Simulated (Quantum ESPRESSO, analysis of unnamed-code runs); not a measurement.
**Vibrations at Na_K in KCl (Fm-3m) from displaced atoms (Quantum ESPRESSO)**

Aim: the highest vibrational modes at Na_K in KCl (Fm-3m), charge 0, from forces under small displacements. Model: a cell of 64 host atoms with 1 K taken out and 1 Na put in.

Main program and level: Quantum ESPRESSO 7.5; Quantum ESPRESSO plane-wave DFT, PBE, GBRV 1.5 PBE potentials; relaxation and finite-displacement force constants of a defect supercell.

## Step 1: Starting point

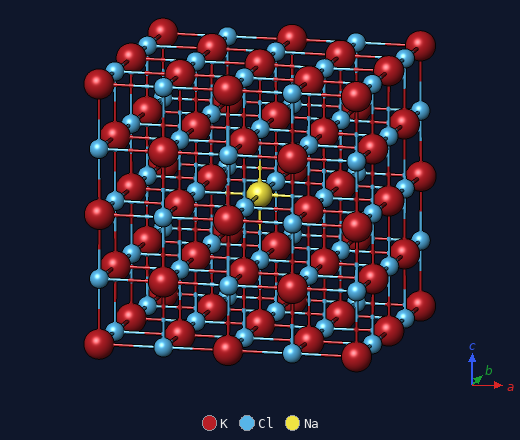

The starting structure, seen slightly off an axis (potassium red, chlorine blue, sodium yellow). Some periodic images of atoms are drawn too.

The cell holds 64 atoms: 31 K, 32 Cl and 1 Na. Its edges and angles: a = 12.704 Å, b = 12.704 Å, c = 12.704 Å, α = 90.0°, β = 90.0°, γ = 90.0°. It derives from KCl. Nearest the centre at fractional (0.500, 0.500, 0.500): Na57 at 0.04 Å, Cl63 at 3.16 Å, Cl62 at 3.16 Å, Cl46 at 3.17 Å, Cl31 at 3.18 Å, Cl53 at 3.18 Å, Cl61 at 3.21 Å, K59 at 4.46 Å.

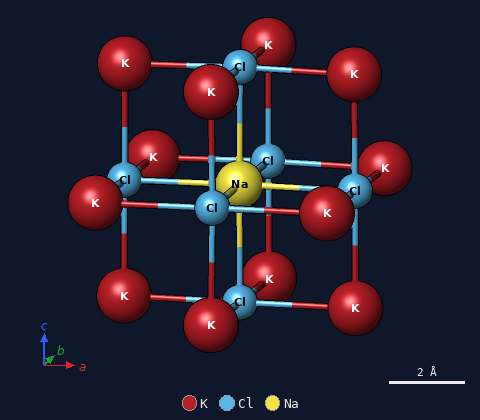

The atoms within 5 Å of the centre.

The host's cell was relaxed beforehand at this level; the supercell's shortest repeat is 12.7 Å, and it is sampled at the zone centre.

## Step 2: Relaxation

Harmonic modes want a structure without forces; the start is slightly displaced and has no symmetry.

File pw.in:

```
&CONTROL
  calculation = 'relax'
  prefix = 'pwscf'
  outdir = './tmp'
  pseudo_dir = './pseudo'
  tprnfor = .true.
  disk_io = 'low'
  nstep = 90
  forc_conv_thr = 0.00047
  etot_conv_thr = 0.0001
/
&SYSTEM
  ibrav = 0
  nat = 64
  ntyp = 3
  ecutwfc = 45
  ecutrho = 360
  nbnd = 264
  occupations = 'smearing'
  smearing = 'fd'
  degauss = 0.00073499
  nosym = .true.
/
&ELECTRONS
  conv_thr = 6d-08
  electron_maxstep = 100
  mixing_beta = 0.5
/
&IONS
  ion_dynamics = 'bfgs'
/
ATOMIC_SPECIES
K     39.0983 k_pbe_v1.4.uspp.F.UPF
Cl    35.4500 cl_pbe_v1.4.uspp.F.UPF
Na    22.9898 na_pbe_v1.5.uspp.F.UPF
CELL_PARAMETERS angstrom
  12.7039131194    0.0000000000    0.0000000000
   0.0000000000   12.7039131194    0.0000000000
   0.0000000000    0.0000000000   12.7039131194
ATOMIC_POSITIONS crystal
K     -0.0009468714   -0.0015637217   -0.0002932501
K      0.0004964359    0.2513413739    0.2501295346
K      0.2493474680   -0.0009266204    0.2508840730
K      0.2519302514    0.2503220686   -0.0014562387
Cl    -0.0011314607    0.0018892042    0.2502395511
Cl    -0.0020451984    0.2499011767   -0.0013734658
Cl     0.2492569753   -0.0005762073   -0.0008422366
Cl     0.2506533953    0.2499255120    0.2493040358
K      0.0004836752    0.0009798422    0.4980600190
K     -0.0003031312    0.2488419938    0.7497955490
K      0.2484775336    0.0000244299    0.7499552668
K      0.2496406567    0.2487626728    0.4995322028
Cl    -0.0012885741   -0.0016001472    0.7502654132
Cl    -0.0013098522    0.2513818137    0.5008461027
Cl     0.2476411008    0.0003213130    0.4986991607
Cl     0.2500390319    0.2500515180    0.7476521843
K     -0.0002756110    0.4996979788    0.0011358711
K     -0.0013949798    0.7508714345    0.2487024005
K      0.2496088321    0.4990076209    0.2517105729
K      0.2506709111    0.7528712403    0.0007579354
Cl     0.0009977155    0.5009926267    0.2492837504
Cl    -0.0000826853    0.7515944562   -0.0004682228
Cl     0.2502229229    0.4999749406    0.0007193254
Cl     0.2495691382    0.7498201004    0.2502861891
K      0.0001216434    0.4989786933    0.5010576856
K     -0.0015331668    0.7485817966    0.7484857125
K      0.2511417414    0.4995742158    0.7488534599
K      0.2486586557    0.7504972458    0.4987545090
Cl    -0.0015019918    0.5007249653    0.7485870010
Cl    -0.0003807152    0.7499920164    0.4994741754
Cl     0.2499361292    0.5015807415    0.4993896831
Cl     0.2485130875    0.7478312835    0.7497582248
K      0.4995840766    0.0003130031   -0.0005481515
K      0.4994348531    0.2491483147    0.2493862996
K      0.7501891858   -0.0004490971    0.2501185956
K      0.7522448050    0.2505657133   -0.0018609500
Cl     0.5020468452    0.0004106731    0.2488884370
Cl     0.5010709877    0.2500208467   -0.0007264122
Cl     0.7492519916   -0.0011729832    0.0000568159
Cl     0.7512619931    0.2496161985    0.2504968833
K      0.5022146476   -0.0014341140    0.5003040665
K      0.4996381781    0.2487492955    0.7487887427
K      0.7499819522    0.0005122793    0.7493723314
K      0.7500642210    0.2508527396    0.5003501613
Cl     0.5010256724    0.0005447876    0.7505762071
Cl     0.5021567773    0.2507358031    0.5001528716
Cl     0.7508382580   -0.0010852448    0.4996012589
Cl     0.7509365864    0.2507447942    0.7518282103
K      0.5000123659    0.4982733732    0.0022991895
K      0.5012904207    0.7487499079    0.2516244880
K      0.7500382592    0.4978582244    0.2495036719
K      0.7493991176    0.7518783758   -0.0009352260
Cl     0.4997005442    0.4996732178    0.2495525322
Cl     0.4989207175    0.7502586844    0.0012714248
Cl     0.7507367545    0.4989048660   -0.0013576318
Cl     0.7501404767    0.7491657136    0.2492559391
Na     0.4980167199    0.5023030206    0.5010822876
K      0.4988500701    0.7510723589    0.7515851263
K      0.7471785622    0.4993518397    0.7495419051
K      0.7507654190    0.7498565811    0.4997279208
Cl     0.4999310787    0.5021882931    0.7525503722
Cl     0.4993803172    0.7489063480    0.5031792013
Cl     0.7488431777    0.4993229621    0.5000431932
Cl     0.7505705875    0.7512150219    0.7504616419
K_POINTS gamma
```

The run is started by

```
> OMP_NUM_THREADS=1 mpirun -n 4 pw.x -in pw.in > pw.out
```

What it wrote:

```text
[shortened: banners, details of potentials and solvers, and blank lines are left out]
     gamma-point specific algorithms are used
     one sub-group per band group will be used
     scalapack distributed-memory algorithm (size of sub-group:  2*  2 procs)
     bravais-lattice index     =            0
     lattice parameter (alat)  =      24.0069  a.u.
     unit-cell volume          =   13835.9552 (a.u.)^3
     number of atoms/cell      =           64
     number of atomic types    =            3
     number of electrons       =       512.00
     number of Kohn-Sham states=          264
     kinetic-energy cutoff     =      45.0000  Ry
     charge density cutoff     =     360.0000  Ry
     scf convergence threshold =      6.0E-08
     mixing beta               =       0.5000
     number of iterations used =            8  plain     mixing
     energy convergence thresh.=      1.0E-04
     force convergence thresh. =      4.7E-04
     Exchange-correlation=  SLA  PW   PBX  PBC
                           (   1   4   3   4   0   0   0)
     nstep                     =           90
     crystal axes: (cart. coord. in units of alat)
               a(1) = (   1.000000   0.000000   0.000000 )
               a(2) = (   0.000000   1.000000   0.000000 )
               a(3) = (   0.000000   0.000000   1.000000 )
     PseudoPot. # 1 for K  read from file:
     k_pbe_v1.4.uspp.F.UPF
     Pseudo is Ultrasoft + core correction, Zval =  9.0
[...]
PseudoPot. # 2 for Cl read from file:
     cl_pbe_v1.4.uspp.F.UPF
     Pseudo is Ultrasoft + core correction, Zval =  7.0
[...]
PseudoPot. # 3 for Na read from file:
     na_pbe_v1.5.uspp.F.UPF
     Pseudo is Ultrasoft, Zval =  9.0
[...]
atomic species   valence    mass     pseudopotential
     K                 9.00    39.09830     K ( 1.00)
     Cl                7.00    35.45000     Cl( 1.00)
     Na                9.00    22.98980     Na( 1.00)
     No symmetry found
     site n.     atom                  positions (alat units)
         1        K      tau(   1) = (  -0.0009469  -0.0015637  -0.0002933  )
         2        K      tau(   2) = (   0.0004964   0.2513414   0.2501295  )
         3        K      tau(   3) = (   0.2493475  -0.0009266   0.2508841  )
         4        K      tau(   4) = (   0.2519303   0.2503221  -0.0014562  )
[...]
number of k points=     1  Fermi-Dirac smearing, width (Ry)=  0.0007
                       cart. coord. in units 2pi/alat
        k(    1) = (   0.0000000   0.0000000   0.0000000), wk =   2.0000000
     Dense  grid:   798063 G-vectors     FFT dimensions: ( 150, 150, 150)
     Smooth grid:   282174 G-vectors     FFT dimensions: ( 108, 108, 108)
     starting charge     496.3875, renormalised to     512.0000
     Self-consistent Calculation
     iteration #  1     ecut=    45.00 Ry     beta= 0.50
     total energy              =   -2935.61601408 Ry
     estimated scf accuracy    <       3.36878720 Ry
     iteration #  2     ecut=    45.00 Ry     beta= 0.50
     total energy              =   -2936.43549978 Ry
     estimated scf accuracy    <       0.25408015 Ry
     iteration #  3     ecut=    45.00 Ry     beta= 0.50
     total energy              =   -2936.54631123 Ry
     estimated scf accuracy    <       0.06896163 Ry
[...]
c_bands:  1 eigenvalues not converged
[...]
estimated scf accuracy    <       0.00000040 Ry
     iteration # 10     ecut=    45.00 Ry     beta= 0.50
     total energy              =   -2936.56737088 Ry
     estimated scf accuracy    <       0.00000148 Ry
[... 94 further cycles ...]
     iteration # 10     ecut=    45.00 Ry     beta= 0.50
     total energy              =   -2936.57660157 Ry
     estimated scf accuracy    <          2.7E-09 Ry
     iteration # 11     ecut=    45.00 Ry     beta= 0.50
     End of self-consistent calculation
          k = 0.0000 0.0000 0.0000 ( 35208 PWs)   bands (ev):
   -48.6366 -26.7516 -26.7456 -26.7443 -26.6431 -26.6418 -26.6366 -26.6215
   -26.6066 -26.6057 -26.6051 -26.6047 -26.6034 -26.6033 -26.6029 -26.6022
   -26.6019 -26.6011 -26.6004 -26.6002 -26.5973 -26.5956 -26.5950 -26.5936
   -26.5936 -26.5932 -26.5921 -26.5911 -26.5909 -26.5900 -26.5898 -26.5894
[...]
the Fermi energy is     3.8274 ev
!    total energy              =   -2936.57660157 Ry
     estimated scf accuracy    <          4.8E-11 Ry
     smearing contrib. (-TS)   =       0.00000000 Ry
     internal energy E=F+TS    =   -2936.57660157 Ry
     The total energy is F=E-TS. E is the sum of the following terms:
     one-electron contribution =   -1063.88944165 Ry
     hartree contribution      =     681.44584683 Ry
     xc contribution           =    -600.18405989 Ry
     ewald contribution        =   -1953.94894686 Ry
     convergence has been achieved in  11 iterations
     Forces acting on atoms (cartesian axes, Ry/au):
     atom    1 type  1   force =     0.00001896   -0.00022571   -0.00007983
     atom    2 type  1   force =    -0.00015317   -0.00007468    0.00006785
     atom    3 type  1   force =    -0.00005517   -0.00010937    0.00021354
     atom    4 type  1   force =     0.00015094    0.00011346    0.00015623
[...]
Total force =     0.002276     Total SCF correction =     0.000027
     Energy error            =      2.1E-04 Ry
     Gradient error          =      5.5E-04 Ry/Bohr
     number of scf cycles    =  13
     number of bfgs steps    =  12
     energy             old  =   -2936.5763919977 Ry
     energy             new  =   -2936.5766015694 Ry
     CASE: energy            _new < energy            _old
     new trust radius        =       0.0049224543 bohr
     new conv_thr            =       0.0000000007 Ry
ATOMIC_POSITIONS (crystal)
K               -0.0001370885        0.0002718143       -0.0003726155
K                0.0004638834        0.2501869743        0.2495481648
K                0.2499724799        0.0000799284        0.2493920916
K                0.2501931116        0.2498569614       -0.0006714053
[...]
Self-consistent Calculation
     iteration #  1     ecut=    45.00 Ry     beta= 0.50
     total energy              =   -2936.57661877 Ry
     estimated scf accuracy    <       0.00000855 Ry
     iteration #  2     ecut=    45.00 Ry     beta= 0.50
     total energy              =   -2936.57662216 Ry
     estimated scf accuracy    <       0.00000029 Ry
     iteration #  3     ecut=    45.00 Ry     beta= 0.50
     total energy              =   -2936.57662313 Ry
     estimated scf accuracy    <       0.00000024 Ry
[...]
estimated scf accuracy    <       0.00000001 Ry
     iteration #  6     ecut=    45.00 Ry     beta= 0.50
     total energy              =   -2936.57662331 Ry
     estimated scf accuracy    <          2.5E-09 Ry
     iteration #  7     ecut=    45.00 Ry     beta= 0.50
     total energy              =   -2936.57662331 Ry
     estimated scf accuracy    <          2.0E-09 Ry
     iteration #  8     ecut=    45.00 Ry     beta= 0.50
     End of self-consistent calculation
          k = 0.0000 0.0000 0.0000 ( 35208 PWs)   bands (ev):
   -48.6476 -26.7475 -26.7466 -26.7384 -26.6447 -26.6427 -26.6335 -26.6205
   -26.6082 -26.6056 -26.6043 -26.6032 -26.6027 -26.6023 -26.6011 -26.6009
   -26.6005 -26.5995 -26.5992 -26.5976 -26.5973 -26.5968 -26.5965 -26.5962
   -26.5956 -26.5942 -26.5938 -26.5931 -26.5917 -26.5912 -26.5900 -26.5873
[...]
the Fermi energy is     3.8272 ev
!    total energy              =   -2936.57662332 Ry
     estimated scf accuracy    <          1.0E-10 Ry
     smearing contrib. (-TS)   =       0.00000000 Ry
     internal energy E=F+TS    =   -2936.57662332 Ry
     The total energy is F=E-TS. E is the sum of the following terms:
     one-electron contribution =   -1063.90114237 Ry
     hartree contribution      =     681.45088666 Ry
     xc contribution           =    -600.18426641 Ry
     ewald contribution        =   -1953.94210119 Ry
     convergence has been achieved in   8 iterations
     Forces acting on atoms (cartesian axes, Ry/au):
     atom    1 type  1   force =    -0.00005861   -0.00017001   -0.00005339
     atom    2 type  1   force =    -0.00020269   -0.00003004    0.00001403
     atom    3 type  1   force =    -0.00001891   -0.00013007    0.00014481
     atom    4 type  1   force =     0.00002692    0.00014734    0.00014807
[...]
Total force =     0.001840     Total SCF correction =     0.000048
     Energy error            =      2.2E-05 Ry
     Gradient error          =      4.4E-04 Ry/Bohr
     bfgs converged in  14 scf cycles and  13 bfgs steps
     (criteria: energy <  1.0E-04 Ry, force <  4.7E-04 Ry/Bohr)
     End of BFGS Geometry Optimization
     Final energy             =   -2936.5766233151 Ry
Begin final coordinates
ATOMIC_POSITIONS (crystal)
K               -0.0001370885        0.0002718143       -0.0003726155
K                0.0004638834        0.2501869743        0.2495481648
K                0.2499724799        0.0000799284        0.2493920916
K                0.2501931116        0.2498569614       -0.0006714053
[...]
End final coordinates
   JOB DONE.
```

Run time: 46 min. Hardware: 4 MPI ranks of Arm Neoverse V1, shared host; peak memory 4.7 GiB.

The steps of the relaxation:

```tsv
step	energy less that of the first step (eV)
0	0.0000
1	-0.0087
2	-0.0178
3	-0.0306
4	-0.0480
5	-0.0702
6	-0.0950
7	-0.1142
8	-0.1166
9	-0.1177
10	-0.1195
11	-0.1227
12	-0.1256
13	-0.1259
```

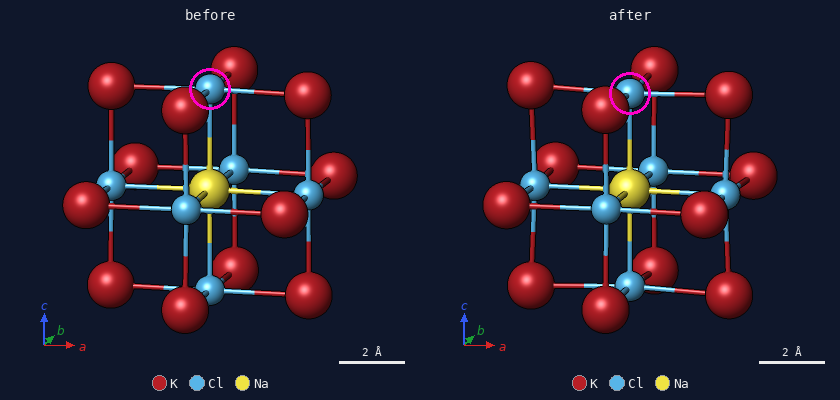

Before and after: the atoms that start within 5 Å of the centre. Cl61, which moves most, is ringed if it is among them.

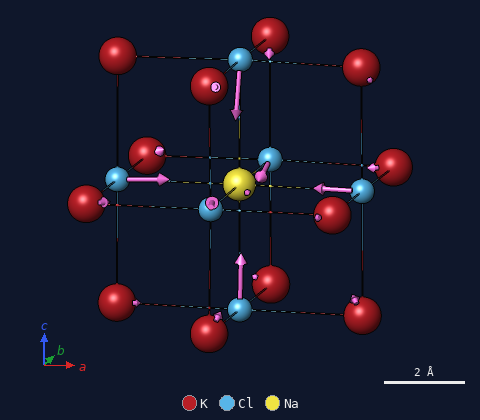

Displacements in the relaxation near the centre, exaggerated; the longest in the cell stands for 0.16 Å.

The atoms that moved most (Å):

```tsv
atom	dx	dy	dz	length
Cl61	-0.007	-0.025	-0.162	0.164
Cl53	0.004	0.000	0.154	0.154
Cl31	0.148	-0.018	0.011	0.149
Cl62	0.004	-0.138	-0.031	0.142
Cl63	-0.134	0.010	0.000	0.135
Cl46	-0.027	0.129	-0.004	0.132
K12	0.029	0.036	-0.002	0.047
Cl15	0.045	-0.006	0.013	0.047
```

From the first step to the last the energy fell by 0.126 eV, and the largest move was 0.16 Å (Cl61).

## Step 3: Displaced atoms

Forces at +u and −u give one row of force constants by a central difference; the threshold is tighter, since small differences of forces are read.

7 atoms, those nearest to the centre (Cl31, Cl46, Cl53, Na57, Cl61, Cl62 and Cl63) are moved by ±0.015 Å along x, y and z, one at a time: 42 runs. The first:

File pw.in:

```
&CONTROL
  calculation = 'scf'
  prefix = 'pwscf'
  outdir = './tmp'
  pseudo_dir = './pseudo'
  tprnfor = .true.
  disk_io = 'low'
/
&SYSTEM
  ibrav = 0
  nat = 64
  ntyp = 3
  ecutwfc = 45
  ecutrho = 360
  nbnd = 264
  occupations = 'smearing'
  smearing = 'fd'
  degauss = 0.00073499
  nosym = .true.
/
&ELECTRONS
  conv_thr = 1d-09
  electron_maxstep = 100
  mixing_beta = 0.5
  startingpot = 'file'
  startingwfc = 'file'
/
ATOMIC_SPECIES
K     39.0983 k_pbe_v1.4.uspp.F.UPF
Cl    35.4500 cl_pbe_v1.4.uspp.F.UPF
Na    22.9898 na_pbe_v1.5.uspp.F.UPF
CELL_PARAMETERS angstrom
  12.7039131194    0.0000000000    0.0000000000
   0.0000000000   12.7039131194    0.0000000000
   0.0000000000    0.0000000000   12.7039131194
ATOMIC_POSITIONS crystal
K     -0.0001370885    0.0002718143   -0.0003726155
K      0.0004638834    0.2501869743    0.2495481648
[... 28 atom lines left out ...]
Cl     0.2627377660    0.5001391239    0.5002191967
[... 14 atom lines left out ...]
Cl     0.5000283570    0.2609047306    0.4998112784
[... 6 atom lines left out ...]
Cl     0.4999790559    0.4996958432    0.2616656302
[... 3 atom lines left out ...]
Na     0.4990229548    0.5013572652    0.5005292828
[... 4 atom lines left out ...]
Cl     0.4996636475    0.7380106927    0.5007457300
Cl     0.7382763213    0.5000712899    0.5000494586
Cl     0.7497154433    0.7503561706    0.7502620401
K_POINTS gamma
```

What it wrote:

```text
[shortened: banners, details of potentials and solvers, and blank lines are left out]
[banner, memory and clock lines left out]
     gamma-point specific algorithms are used
     one sub-group per band group will be used
     bravais-lattice index     =            0
     lattice parameter (alat)  =      24.0069  a.u.
     unit-cell volume          =   13835.9552 (a.u.)^3
     number of atoms/cell      =           64
     number of atomic types    =            3
     number of electrons       =       512.00
     number of Kohn-Sham states=          264
     kinetic-energy cutoff     =      45.0000  Ry
     charge density cutoff     =     360.0000  Ry
     scf convergence threshold =      1.0E-09
     mixing beta               =       0.5000
     number of iterations used =            8  plain     mixing
     Exchange-correlation=  SLA  PW   PBX  PBC
                           (   1   4   3   4   0   0   0)
     crystal axes: (cart. coord. in units of alat)
[...]
The initial density is read from file :
     ./tmp/pwscf.save/charge-density
     Self-consistent Calculation
     iteration #  1     ecut=    45.00 Ry     beta= 0.50
     total energy              =   -2936.57393321 Ry
     estimated scf accuracy    <       0.01317787 Ry
     iteration #  2     ecut=    45.00 Ry     beta= 0.50
[...]
total energy              =   -2936.57660559 Ry
     estimated scf accuracy    <          1.1E-09 Ry
     iteration # 11     ecut=    45.00 Ry     beta= 0.50
[...]
k = 0.0000 0.0000 0.0000 ( 35208 PWs)   bands (ev):
   -48.6351 -26.7570 -26.7461 -26.7370 -26.6459 -26.6422 -26.6348 -26.6209
[...]
the Fermi energy is     3.8277 ev
!    total energy              =   -2936.57660559 Ry
     estimated scf accuracy    <          3.8E-10 Ry
[...]
convergence has been achieved in  11 iterations
     Forces acting on atoms (cartesian axes, Ry/au):
     atom    1 type  1   force =    -0.00007354   -0.00019478   -0.00006541
[...]
Total force =     0.002127     Total SCF correction =     0.000094
```

Run time: 3.3 min. Hardware: 4 MPI ranks; peak memory 4.2 GiB.

Force on Na57 when it is itself moved (eV/Å):

```tsv
move	Fx	Fy	Fz
−x	0.0194	-0.0104	-0.0022
+x	-0.0065	-0.0104	-0.0023
−y	0.0065	0.0025	-0.0023
+y	0.0065	-0.0233	-0.0022
−z	0.0065	-0.0105	0.0099
+z	0.0065	-0.0103	-0.0147
```

The 42 runs took 2 h together.

## Step 4: The modes

The force constants among the moved atoms are symmetrised, corrected on the diagonal by the sum over all atoms, weighted by the masses and diagonalised.

Frequencies (cm⁻¹): 75, 76, 77, 78, 78, 89, 91, 91, 112, 112, 112, 117, 119, 119, 120, 130, 130, 130, 135, 135, 136.

The highest, neighbours within 1.3 cm⁻¹ together:

```tsv
mode (cm⁻¹)	modes	mostly on	share
136	3	6 Cl atoms	0.82
130	3	6 Cl atoms	1.00
119	3	6 Cl atoms	1.00
117	1	6 Cl atoms	1.00
```

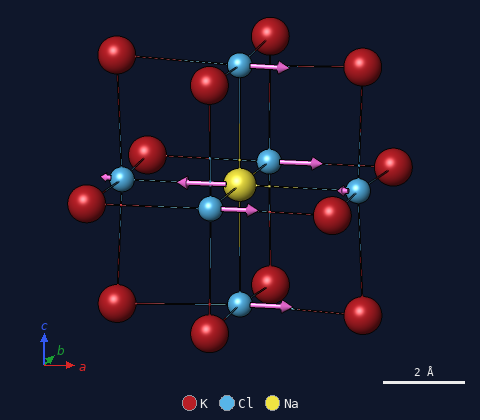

Displacements in the mode at 136 cm⁻¹; arrows are exaggerated.

## Step 5: What came out

```
atoms displaced      : 7
highest modes        : 136 (3 modes), 130 (3 modes), 119 (3 modes), 117 cm⁻¹
highest mode lies on : 6 Cl atoms, share 0.82
```

In words: The highest mode lies at 136 cm⁻¹, with a share of 0.82 on 6 Cl atoms. In the relaxed cell the nearest neighbours of Na57 are Cl62 at 3.01 Å, Cl31 at 3.02 Å and Cl53 at 3.03 Å. The host's spectrum isn't part of this session; modes inside it are discrete here only because the other atoms are held. The runs told in this session's steps took 2.8 h of wall time together, on 4 MPI ranks. Limits: harmonic modes at zero temperature, one cell at the zone centre, and PBE's own bond lengths, which move frequencies by a few per cent; hydrogen in a bridge or a short hydrogen bond is strongly anharmonic, and modes on the outer displaced atoms depend on the cut.

[Logs are printed without paths, hosts, clocks, repeated set-up lines and the standing remarks that a program may print on its own settings, such as how far it seeks lower states.]

[Hosts, paths, dates, database ids (printed as entryN), source tags and the programs' standing remarks are cut or masked in the printed files.]
